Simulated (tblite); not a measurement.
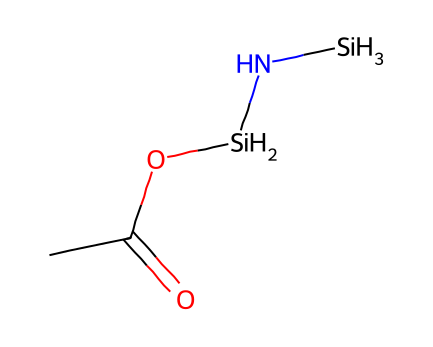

Figure made from data computed with tblite.

> Write the SMILES.

CC(=O)O[SiH2]N[SiH3]

> Give the formula, hydrogens included.

C2H9NO2Si2.

Run time: the GFN2-xTB harmonic vibrations run behind this (16 atoms in its input) took 1.6 s (wall time) on one thread of Intel Xeon at 2.5 GHz, with a peak memory of 0.18 GiB. The host was shared, so the time is rough.
